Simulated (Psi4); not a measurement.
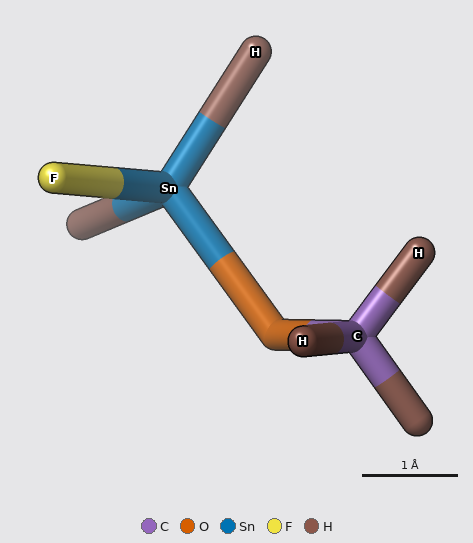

Figure 1. The structure as given in the input (stick view, seen at a tilt). Sticks mark near contacts.

Run report: CH5FOSn, single-point calculation

CH5FOSn, set up with MP2/def2-TZVP, RHF (Psi4 1.11).

The geometry comes from this level: PBE0-D4/def2-TZVP.

Input file (job.inp)
```
memory 1.6 GB

molecule geom {
  C      0.97982300     2.59440500     0.13246980
  O      1.64028228     0.15457960    -0.70637963
  Sn    -0.75494559    -2.62369575    -0.46071523
  F     -1.31789500    -3.07911975     3.10009571
  H      2.48177732     3.89378068    -0.43671571
  H     -0.79481881     3.27243873    -0.70562373
  H      0.79765340     2.68000959     2.19378306
  H     -3.62071525    -1.74667386    -1.62497549
  H      0.75570148    -5.23284061    -1.52387515
  units bohr
  symmetry c1
}

set puream true
set scf_type cd
set num_frozen_docc 7
set cholesky_tolerance 0.001

result, w = energy("mp2/def2-TZVP", return_wfn=True)
print_variables()
```

Run on 1 thread of AMD EPYC (Zen 5), 16 GiB of memory available, shared host.

Launch command:
```bash
psi4 -n 1 job.inp job.out
```

What the program printed
```
Psi4 1.11 release

   => Loading Basis Set <=

    Name: DEF2-TZVP
    Role: ORBITAL
    Keyword: BASIS

    !!!  WARNING: ECP capability is in beta. Please check occupations closely.  !!!

         ---------------------------------------------------------
                                   SCF
                              RHF Reference
                        1 Threads,   1525 MiB Core
         ---------------------------------------------------------

  ==> Geometry <==

    Molecular point group: c1
    Full point group: C1

    Geometry (in Bohr), charge = 0, multiplicity = 1:

       Center              X                  Y                   Z               Mass
    ------------   -----------------  -----------------  -----------------  -----------------
         C            1.433174717320     4.552071890792     0.179967881893    12.000000000000
         O            2.093633997320     2.112246490792    -0.658881548107    15.994914619570
         SN          -0.301593872680    -0.666028859208    -0.413217148107   119.902201630000
         F           -0.864543282680    -1.121452859208     3.147593791893    18.998403162730
         H            2.935129037320     5.851447570792    -0.389217628107     1.007825032230
         H           -0.341467092680     5.230105620792    -0.658125648107     1.007825032230
         H            1.251005117320     4.637676480792     2.241281141893     1.007825032230
         H           -3.167363532680     0.210993030792    -1.577477408107     1.007825032230
         H            1.209053197320    -3.275173719208    -1.476377068107     1.007825032230

  Running in c1 symmetry.

  Rotational constants: A =      0.22893  B =      0.09454  C =      0.07340 [cm^-1]
  Rotational constants: A =   6863.11770  B =   2834.26910  C =   2200.58406 [MHz]
  Nuclear repulsion =  216.838885010528685

  Charge       = 0
  Multiplicity = 1
  Electrons    = 50
  Nalpha       = 25
  Nbeta        = 25

  ==> Algorithm <==

  SCF Algorithm Type is CD.
  DIIS enabled.
  MOM disabled.
  Fractional occupation disabled.
  Guess Type is SAD.
  Energy threshold   = 1.00e-08
  Density threshold  = 1.00e-08
  Integral threshold = 1.00e-12

  ==> Primary Basis <==

  Basis Set: DEF2-TZVP
    Blend: DEF2-TZVP
    Number of shells: 69
    Number of basis functions: 173
    Number of Cartesian functions: 197
    Spherical Harmonics?: true
    Max angular momentum: 3

  Core potential: DEF2-TZVP
    Number of shells: 4
    Number of ECP primitives: 18
    Number of ECP core electrons: 28
    Max angular momentum: 3

  ==> Integral Setup <==

RuntimeError:
Fatal Error: Not enough memory for CD.

Printing out the relevant lines from the Psithon --> Python processed input file:
    core.IO.set_default_namespace("geom")
    core.set_global_option("PUREAM", "true")
    core.set_global_option("SCF_TYPE", "cd")
    core.set_global_option("NUM_FROZEN_DOCC", 7)
    core.set_global_option("CHOLESKY_TOLERANCE", 0.001)
--> result, w = energy("mp2/def2-TZVP", return_wfn=True)
    print_variables()

!----------------------------------------------------------------------------------!
!                                                                                  !
! Fatal Error: Not enough memory for CD.                                           !
!                                                                                  !
!----------------------------------------------------------------------------------!

    Psi4 run time: 0:00:11.56
```

What the run reported

```json
{"quantity": "outcome", "value": "refused by the program"}
```

What went wrong

The program refused the input: “Fatal Error: Not enough memory for CD.”

Time and hardware: the Psi4 run behind this (9 atoms in its input) lasted 13 s of wall time on one thread of AMD EPYC 9R45 (Zen 5). The machine was shared, so the time is rough.
